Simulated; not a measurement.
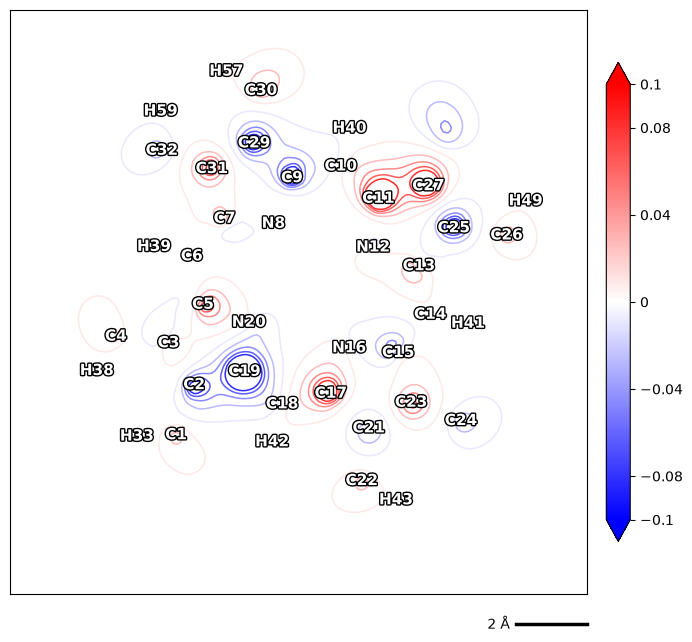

C₂₈H₂₈MoN₄O (MoO octamethylporphyrin). The HOMO−1 on the plane of atoms C13, C14 and C15 (values in Å⁻³ᐟ²; the overall sign is arbitrary).

Geometry: PBE-D4/def2-SVP; core potentials replace the inner electrons of Mo.

Theory: RKS PBE0-D4/def2-SVP.

C₂₈H₂₈MoN₄O (MoO octamethylporphyrin), 62 atoms.

Where does this orbital lie, and at what energy?

Answer. No atom holds more than about 10 % of it (Hirshfeld); by element the shares are C 90 % and N 5 %. Its energy is −5.37 eV.

Cost: the PBE0-D4/def2-SVP single point behind this (62 atoms in its input) took 4.3 s (wall time) on one NVIDIA H100 GPU, with 2 threads of AMD EPYC 7R13. The host and GPU were shared, and the program was a development build.
